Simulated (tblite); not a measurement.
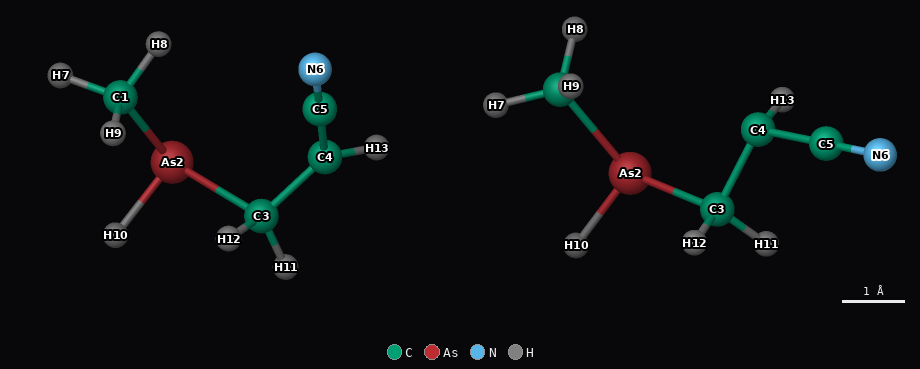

Two geometries of C4H7AsN (multiplicity 2), drawn at one scale. One is the start of a relaxation, the other its converged end. The picture is a ball-and-stick view, seen at a tilt.

Level of theory: tblite, GFN2-xTB geometry optimisation, gas phase. 

Q: Which of the two is the end point?

A: The left one is the relaxed one. After 121 geometry steps the energy has fallen by 161.0 kJ/mol. The largest move after the best rigid fit is that of N6, 2.20 Å. Largest moves by element: N 2.20 Å, H 1.26 Å, C 0.97 Å, As 0.32 Å. Near-neighbour distances that change, for instance: As2–C3 1.955 → 2.062 Å, C4–C5 1.455 → 1.368 Å, C3–C4 1.534 → 1.452 Å, C4–H13 1.137 → 1.081 Å. Bond angles that change, for instance: C3–As2–H10 112.7° → 92.0°, C3–C4–H13 104.5° → 120.0°, C1–As2–H10 109.6° → 94.7°. Cost: 0.53 s on 1 thread of Arm Neoverse V2 (shared host).
